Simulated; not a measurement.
## Ba: band-structure calculation

The run: band-structure calculation of Ba (P6₃/mmc, 2 atoms in the cell). Method and program: DFT, PBEsol, all-electron LAPW, scalar-relativistic, no spin polarisation.

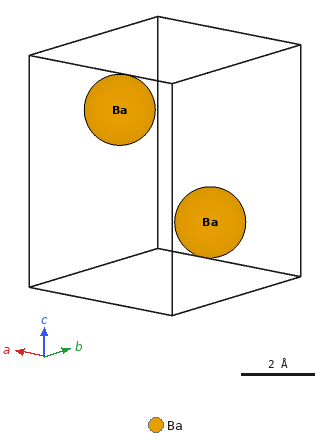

**Figure 1.** The input geometry (spheres-only view of the cell of the calculation, seen at an oblique angle). An atom can appear more than once, as a periodic image.

Results in brief

| quantity | value |
| --- | --- |
| outcome | converged |
| space group (tolerance 0.01 Å) | P6₃/mmc (194) |
| electrons in bands (core shells apart) | 40 |
| free energy | −442570.7679 eV |
| Fermi energy | 8.363 eV |
| pressure | 0.00 GPa |
| electronic character | metal |
| largest force (length of the vector) | under 0.001 eV/Å |
| hardware | 1 thread of Arm Neoverse V1, 112 GiB of memory available, shared host |
| wall time | 17 s |
| peak memory | 0.28 GiB |

Input file
```yaml
crystal:
  lattice:
    - [4.3478696643, 0.0, 0.0]
    - [-2.1739348321, 3.7653655816, 0.0]
    - [0.0, 0.0, 7.0938975423]
  atoms:
    - { symbol: Ba, position: [0.3333333333, 0.6666666667, 0.25] }
    - { symbol: Ba, position: [0.6666666667, 0.3333333333, 0.75] }
kpoints:
  mp_grid: { grid: [10, 10, 6] }
  band_path:
    path:
      - [0.0, 0.0, 0.0]
      - [0.5, 0.0, 0.0]
      - [0.3333333333, 0.3333333333, 0.0]
      - [0.0, 0.0, 0.0]
      - [0.0, 0.0, 0.5]
      - [0.5, 0.0, 0.5]
      - [0.3333333333, 0.3333333333, 0.5]
      - [0.0, 0.0, 0.5]
      - [0.5, 0.0, 0.5]
    npoints: 14
scf:
  occupations: { method: fermi_dirac, width: 0.08 }
hamiltonian:
  xc: pbesol
  pseudopotentials: { kind: all_electron, lapw: { basis_error: 0.001 } }
output:
  forces: true
  stress: true
  eigenvalues: true
  populations: true
  dos: { projected: true, de: 0.2, e_range: [-14, 8] }
```

Launched with:
```bash
dft run input.yaml --threads 1 --pin off --max-ram 2048MiB --backend cpu --events-out ev --progress --plain --runs-dir out
```

Log
```
Ba: projections on atomic orbitals take those of the free atom 1s2 2s2 2p6 3s2 3p6 3d10 4s2 4p6 4d10 5s2 5p6 6s2, of charge +0.00 (hamiltonian.pseudopotentials.projection_atoms)
LAPW: plane waves up to 4.408 Å⁻¹, error target 1.0e-3 eV per atom; small_component_spin mean_spin; Ba in spheres of 2.173 Å, 20 of its electrons in bands, Dirac shells [] (how accurate: hamiltonian.pseudopotentials.lapw.basis_error, Limitations)
Engine: dft, aarch64-unknown-linux-gnu
Pseudopotentials: kind: all_electron
Pseudopotential: Ba, LAPW, valence charge 20, lapw/all_electron/scalar/gaussian/Ba, Koelling and Harmon's equation, gaussian nucleus
Functional definition: PBEsol
  exchange = pbesol_x
  correlation = pbesol_c
Crystal: 2 atoms, lattice volume = 116.136 Å³
Basis set: ecut = 74.0141053521355 eV, 147 PW (Γ), exchange–correlation at level 2
Bands: 24, of which v1, the nominal top of the filled ones, is band 20 counted from 1 (19 counted from 0)
Symmetry: 24 space group operations
Space group: P63/mmc (ITA 194), of the structure as read, at distance tolerance 4.9e-5 Å
k-points: 56 of 600
Non-local potential: Ba, projectors of the file, none
Initial density: superposition of atomic densities (chi_scale 0.1, normalization cell)
Initial wavefunctions: plane waves of lowest kinetic energy (no species holds an atomic orbital)
Functional: x = pbesol(κ = 0.804, μ = 0.12345679012345678), c = pbesol(β = 0.046)
iter 1 solved again at ethr=1.81e-5 eV; its pass at ethr=1.00e-1 eV (dr2=7.23e-3 eV) is discarded
SCF iter   1: F=—  HF=-442570.766236 eV  |F-HF|=—  |Δ(HF+E_count)|=         —  Δρ=1.70e-3  dr2=7.26e-3  ethr=1.81e-5  ⟨swp⟩=6.0  Hψ=10184  notcnv=0
preconditioner: auto → Kerker (q_TF=auto, 2.284 Å⁻¹)  [metal: Δε(μ)=0.019 eV  Ē_g=1.761 eV  σ=0.080 eV  W_gap=0.06  n_scr=22 (ndim 8)  ℏωp=6.9 eV  f_vac=0.000  D(μ)=3.19/eV (n_scr^D=22)]
SCF iter   2: F=—  HF=-442570.766887 eV  |F-HF|=—  |Δ(HF+E_count)|=   6.52e-4  Δρ=1.32e-3  dr2=4.63e-3  ethr=1.81e-5  ⟨swp⟩=2.0  Hψ=4455  notcnv=0
SCF iter   3: F=—  HF=-442570.768117 eV  |F-HF|=—  |Δ(HF+E_count)|=   1.23e-3  Δρ=6.72e-4  dr2=1.35e-3  ethr=1.16e-5  ⟨swp⟩=2.1  Hψ=4460  notcnv=0
SCF iter   4: F=—  HF=-442570.767913 eV  |F-HF|=—  |Δ(HF+E_count)|=   2.04e-4  Δρ=2.90e-4  dr2=2.65e-4  ethr=3.36e-6  ⟨swp⟩=2.1  Hψ=4463  notcnv=0
iter 5 solved again at ethr=1.01e-8 eV; its pass at ethr=6.62e-7 eV (dr2=4.05e-6 eV) is discarded
SCF iter   5: F=—  HF=-442570.767857 eV  |F-HF|=—  |Δ(HF+E_count)|=   5.60e-5  Δρ=4.04e-5  dr2=4.05e-6  ethr=1.01e-8  ⟨swp⟩=3.0  Hψ=7454  notcnv=0
SCF iter   6: F=—  HF=-442570.767858 eV  |F-HF|=—  |Δ(HF+E_count)|=   8.48e-7  Δρ=2.01e-5  dr2=1.16e-6  ethr=1.01e-8  ⟨swp⟩=2.0  Hψ=4455  notcnv=0
SCF iter   7: F=—  HF=-442570.767858 eV  |F-HF|=—  |Δ(HF+E_count)|=   1.46e-7  Δρ=6.44e-6  dr2=1.20e-7  ethr=2.89e-9  ⟨swp⟩=2.0  Hψ=4455  notcnv=0
SCF iter   8: F=-442570.767858 eV  HF=-442570.767858 eV  |F-HF|=5.24e-10  |Δ(HF+E_count)|=   1.83e-8  Δρ=1.67e-6  dr2=3.95e-9  ethr=2.99e-10  ⟨swp⟩=2.0  Hψ=4455  notcnv=0
SCF 1 converged in 8 iterations: F = -442570.767858 eV  dr2 = 3.95e-9
```

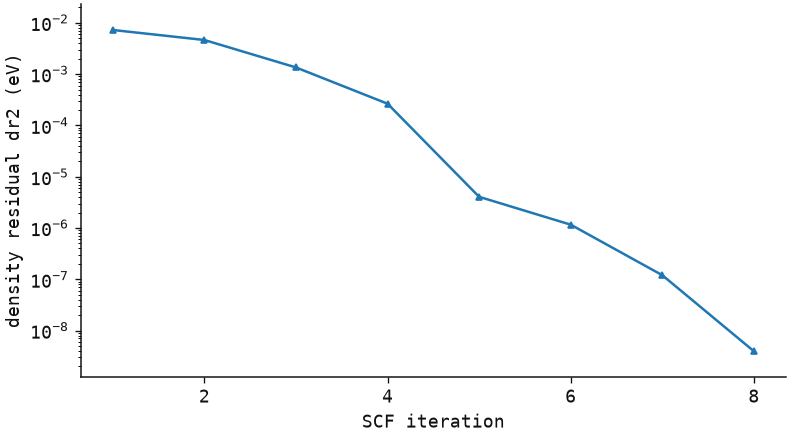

**Figure 2.** Convergence of the self-consistent field: density residual dr2 against the SCF iteration. The residual falls at every step.

```
NSCF: frozen V_eff on 113 k-points
SCF converged after 8 iterations
Free energy (F): -442570.767858 eV
Harris-Foulkes:  -442570.767858 eV  (|F-HF|=5.24e-10)
Internal energy: -442570.699877 eV  (E = F + TS)
E sigma→0 (E₀):  -442570.733867 eV
Entropy (-TS):   -0.067981 eV (-33.991 meV/atom)
Fermi energy:    8.363171 eV
--- Per-component energies (eV) ---
  E_band       = -1638.274499
  E_kinetic    = 471532.099786
  E_xc         = -10609.686485
  E_electrostatic = -903493.113178  (all electrons and nuclei)
  E_smearing   = -0.067981  (= −TS)
  E_closure    = 0.000000  (closes the sum)
  E_atoms      = -442566.516875  (free atoms, spherical and without spin; not in F)
  Σ components = -442570.767858   (vs F -442570.767858, Δ=0.00e0)
  Basis errors (estimates in eV, not in F): energy 2.9e-4 per atom: plane waves 2.8e-4 (1.4e-4 summed), levels above the bands 1.9e-12, relativity 1.5e-9, radial functions 1.1e-5, core shells 3.2e-7; eigenvalues (radial functions only) 1.1e-6; not estimated: angular momenta, meshes, grids; target (lapw.basis_error) 1.0e-3; muffin-tin radii Ba 2.173 Å
--- Forces (eV/Å), atoms counted from 1 ---
  atom   1  Ba    -0.00000000    -0.00000000    -0.00000000
  atom   2  Ba     0.00000000     0.00000000     0.00000000
  max |Σ_I F_I| component: 5.78e-19 eV/Å
--- Stress (GPa, compression-positive) ---
        0.003638       0.000000       0.000000
       -0.000000       0.003638      -0.000000
        0.000000      -0.000000       0.002480
  P = ⅓ Tr σ = 0.0033 GPa (0.033 kbar)
--- Band table (eV; the first three rows and the last of 56) ---
  k-point 0: bands = ["-76.0966", "-76.0966", "-76.0966", "-76.0966", "-76.0930", "-76.0930", "-76.0920", "-76.0920", "-76.0920", "-76.0920", "-20.3422", "-20.2842", "-5.8246", "-5.3009", "-5.3009", "-5.2218", "-5.2218", "-5.2186", "5.5508", "7.3659", "9.6915", "10.1919", "10.2022", "10.2022"]
  k-point 1: bands = ["-76.0966", "-76.0966", "-76.0966", "-76.0966", "-76.0930", "-76.0930", "-76.0920", "-76.0920", "-76.0920", "-76.0920", "-20.3384", "-20.2881", "-5.7871", "-5.2957", "-5.2957", "-5.2629", "-5.2272", "-5.2272", "5.6874", "7.3070", "9.5352", "10.0553", "10.1596", "10.1596"]
  k-point 2: bands = ["-76.0966", "-76.0966", "-76.0966", "-76.0966", "-76.0930", "-76.0930", "-76.0920", "-76.0920", "-76.0920", "-76.0920", "-20.3278", "-20.2988", "-5.6828", "-5.3807", "-5.2813", "-5.2813", "-5.2418", "-5.2418", "6.0653", "7.0563", "9.3450", "9.7350", "10.1276", "10.1276"]
  k-point 55: bands = ["-76.0966", "-76.0966", "-76.0966", "-76.0966", "-76.0930", "-76.0930", "-76.0920", "-76.0920", "-76.0920", "-76.0920", "-20.2709", "-20.2709", "-5.7143", "-5.7143", "-5.5614", "-5.5614", "-5.3283", "-5.3283", "8.2869", "8.2869", "8.8088", "8.8088", "9.3275", "9.3275"]
--- Löwdin populations: 2 sites ---
  site symbol       q [e]
     0     Ba     55.3714
     1     Ba     55.3714
  spilling = 0.011225 (of n_electrons = 112.000000)
```

File dos.tsv
```
# E-E_F[eV]	g_bin_mean(E)[states/eV]	N(E)
# format = dft-dos/2
# fermi_ev = 8.363171
# fermi_mp_grid = 10 10 6
# fermi_mp_shift = 0 0 0
# tetrahedron_fermi_ev = 8.329430
# g_bin_mean(E): the states in a bin one row spacing wide, centred on E, divided by that spacing. States that the method places at a single energy (under output.dos.method: tetrahedron, those of a tetrahedron whose four corners have one energy) are counted whole in the row whose bin holds that energy (on the edge of two bins, in the lower row). The sum of g_bin_mean over a run of rows, times the row spacing, is the number of states from half a spacing under the first of them to half a spacing over the last (a plain sum, not the trapezoid rule).
-14.000000	1.681534e1	2.696777e1
-13.800000	2.449061e1	2.993401e1
-13.600000	1.504578e1	3.592868e1
-13.400000	0.000000e0	3.600000e1
-13.200000	0.000000e0	3.600000e1
-13.000000	0.000000e0	3.600000e1
-12.800000	0.000000e0	3.600000e1
-12.600000	0.000000e0	3.600000e1
-12.400000	0.000000e0	3.600000e1
-12.200000	0.000000e0	3.600000e1
-12.000000	0.000000e0	3.600000e1
-11.800000	0.000000e0	3.600000e1
-11.600000	0.000000e0	3.600000e1
-11.400000	0.000000e0	3.600000e1
-11.200000	0.000000e0	3.600000e1
-11.000000	0.000000e0	3.600000e1
-10.800000	0.000000e0	3.600000e1
-10.600000	0.000000e0	3.600000e1
-10.400000	0.000000e0	3.600000e1
-10.200000	0.000000e0	3.600000e1
-10.000000	0.000000e0	3.600000e1
-9.800000	0.000000e0	3.600000e1
-9.600000	0.000000e0	3.600000e1
-9.400000	0.000000e0	3.600000e1
-9.200000	0.000000e0	3.600000e1
-9.000000	0.000000e0	3.600000e1
-8.800000	0.000000e0	3.600000e1
-8.600000	0.000000e0	3.600000e1
-8.400000	0.000000e0	3.600000e1
-8.200000	0.000000e0	3.600000e1
-8.000000	0.000000e0	3.600000e1
-7.800000	0.000000e0	3.600000e1
-7.600000	0.000000e0	3.600000e1
-7.400000	0.000000e0	3.600000e1
-7.200000	0.000000e0	3.600000e1
-7.000000	0.000000e0	3.600000e1
-6.800000	0.000000e0	3.600000e1
-6.600000	0.000000e0	3.600000e1
-6.400000	0.000000e0	3.600000e1
-6.200000	0.000000e0	3.600000e1
-6.000000	0.000000e0	3.600000e1
-5.800000	0.000000e0	3.600000e1
-5.600000	0.000000e0	3.600000e1
-5.400000	0.000000e0	3.600000e1
-5.200000	0.000000e0	3.600000e1
-5.000000	0.000000e0	3.600000e1
-4.800000	0.000000e0	3.600000e1
-4.600000	0.000000e0	3.600000e1
-4.400000	0.000000e0	3.600000e1
-4.200000	0.000000e0	3.600000e1
-4.000000	0.000000e0	3.600000e1
-3.800000	0.000000e0	3.600000e1
-3.600000	0.000000e0	3.600000e1
-3.400000	0.000000e0	3.600000e1
-3.200000	0.000000e0	3.600000e1
-3.000000	0.000000e0	3.600000e1
-2.800000	1.164667e-2	3.600000e1
-2.600000	1.530607e-1	3.601467e1
-2.400000	2.447943e-1	3.605467e1
-2.200000	3.444020e-1	3.611449e1
-2.000000	4.304693e-1	3.619135e1
-1.800000	5.369221e-1	3.628761e1
-1.600000	6.709408e-1	3.640765e1
-1.400000	8.402891e-1	3.655742e1
-1.200000	1.114549e0	3.674901e1
-1.000000	1.825954e0	3.701595e1
-0.800000	2.903347e0	3.753126e1
-0.600000	2.780400e0	3.808475e1
-0.400000	3.374509e0	3.869840e1
-0.200000	3.556881e0	3.938961e1
0.000000	2.546822e0	4.008718e1
0.200000	2.912326e0	4.053069e1
0.400000	4.602847e0	4.125655e1
0.600000	6.871461e0	4.252383e1
0.800000	2.333082e0	4.344498e1
1.000000	2.187058e0	4.380424e1
1.200000	4.466269e0	4.435584e1
1.400000	6.432616e0	4.558712e1
1.600000	5.410029e0	4.680146e1
1.800000	2.880732e0	4.771541e1
2.000000	5.685937e-1	4.797076e1
2.200000	0.000000e0	4.800000e1
2.400000	0.000000e0	4.800000e1
2.600000	0.000000e0	4.800000e1
2.800000	0.000000e0	4.800000e1
3.000000	0.000000e0	4.800000e1
3.200000	0.000000e0	4.800000e1
3.400000	0.000000e0	4.800000e1
3.600000	0.000000e0	4.800000e1
3.800000	0.000000e0	4.800000e1
4.000000	0.000000e0	4.800000e1
4.200000	0.000000e0	4.800000e1
4.400000	0.000000e0	4.800000e1
4.600000	0.000000e0	4.800000e1
4.800000	0.000000e0	4.800000e1
5.000000	0.000000e0	4.800000e1
5.200000	0.000000e0	4.800000e1
5.400000	0.000000e0	4.800000e1
5.600000	0.000000e0	4.800000e1
5.800000	0.000000e0	4.800000e1
6.000000	0.000000e0	4.800000e1
6.200000	0.000000e0	4.800000e1
6.400000	0.000000e0	4.800000e1
6.600000	0.000000e0	4.800000e1
6.800000	0.000000e0	4.800000e1
7.000000	0.000000e0	4.800000e1
7.200000	0.000000e0	4.800000e1
7.400000	0.000000e0	4.800000e1
7.600000	0.000000e0	4.800000e1
7.800000	0.000000e0	4.800000e1
8.000000	0.000000e0	4.800000e1
```

File populations.tsv
```
# site	symbol	l	j	q
# orbitals = lowdin
# n_electrons = 112.000000
# spilling = 0.011225
# projection_atom_Ba: 1s2 2s2 2p6 3s2 3p6 3d10 4s2 4p6 4d10 5s2 5p6 6s2
0	Ba	0_1S	-	2.000000
0	Ba	0_2S	-	1.999997
0	Ba	0_3S	-	1.999956
0	Ba	0_4S	-	1.999492
0	Ba	0_5S	-	1.991837
0	Ba	0_6S	-	1.391108
0	Ba	1_2P	-	6.000000
0	Ba	1_3P	-	5.999998
0	Ba	1_4P	-	5.999967
0	Ba	1_5P	-	5.989052
0	Ba	2_3D	-	9.999999
0	Ba	2_4D	-	9.999982
1	Ba	0_1S	-	2.000000
1	Ba	0_2S	-	1.999997
1	Ba	0_3S	-	1.999956
1	Ba	0_4S	-	1.999492
1	Ba	0_5S	-	1.991837
1	Ba	0_6S	-	1.391108
1	Ba	1_2P	-	6.000000
1	Ba	1_3P	-	5.999998
1	Ba	1_4P	-	5.999967
1	Ba	1_5P	-	5.989052
1	Ba	2_3D	-	9.999999
1	Ba	2_4D	-	9.999982
```

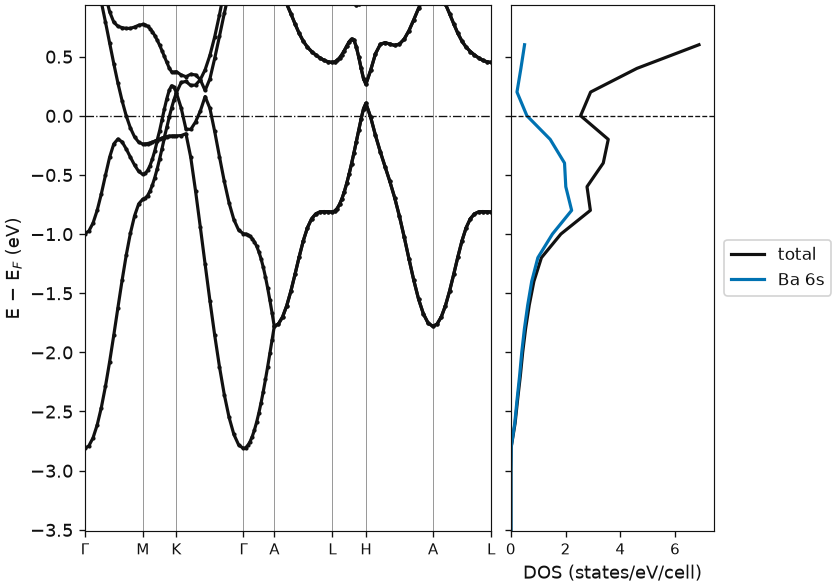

**Figure 3.** Band structure along Γ–M–K–Γ–A–L–H–A–L and density of states (projected on atomic shells), with energies from the Fermi level. Bands cross the Fermi level: a metal at this level of theory.
